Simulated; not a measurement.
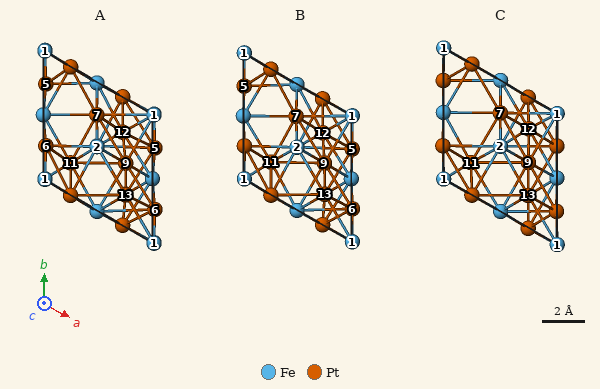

3 geometries from one relaxation of a crystal of Fe4Pt9 (a generated structure, set up in P1) (coarse preliminary run), in shuffled order. The picture is a ball-and-stick view of the cell of the calculation, seen along the c axis.

Case: 3 of 12 Pt atoms taken out at random.

Theory: DFT PBE, scalar-relativistic, plane waves, PAW. Settings: plane-wave cutoff 420 eV; k-point mesh 3 × 3 × 3; occupations gaussian; smearing width 0.1 eV; collinear spin; cell and atoms relaxed; force threshold 0.04 eV/Å; at most 50 steps.

Put them in the order of the run, from the start to the converged end.

C, B, A. They are steps 0, 1, 4, at +94.0 meV per atom, +42.4 meV per atom relative to the last. The atom that moves furthest relative to the cell is a Pt atom (0.18 Å roughly along [−2 −3 −2]). Largest moves by element: Pt 0.18 Å, Fe 0.09 Å. The volume changes by −9.4 %, with a 6.776 → 6.527 Å (−3.7 %), b 6.776 → 6.639 Å (−2.0 %), c 6.776 → 6.531 Å (−3.6 %), α 109.5° → 109.8°, β 109.5° → 109.2°, γ 109.5° → 109.8°. Some distances before and after: Fe–Pt 2.807 → 2.499 Å, Fe–Pt 2.779 → 2.500 Å, Fe–Pt 2.751 → 2.500 Å, Fe–Pt 2.720 → 2.500 Å. Within 0.06 Å the space group is P1 at the start and R32 at the end; at a tighter tolerance small leftover displacements or strains of the cell lower it. The energy falls by 94.0 meV per atom in 3 accepted moves (4 points after the start). The largest force component goes from 0.99 to 0.02 eV/Å. Pressure: −9.35 GPa at the start and 0.09 GPa at the end. At 1 point the geometry stayed and the basis and grid were re-selected for the new cell (energy shift of 0.8 meV per atom at most each time).

Time and hardware: the PBE cell relaxation behind this (13 atoms in its input) took 4.2 min on 4 threads of Intel Xeon Platinum 8259CL (Skylake/Cascade Lake), with a peak memory of 1.5 GiB. The command was `dft run input.yaml --threads 4 --pin off --max-ram 9216MiB --backend cpu --events-out ev --progress --plain --runs-dir out`. The host was shared, and the program was a development build.
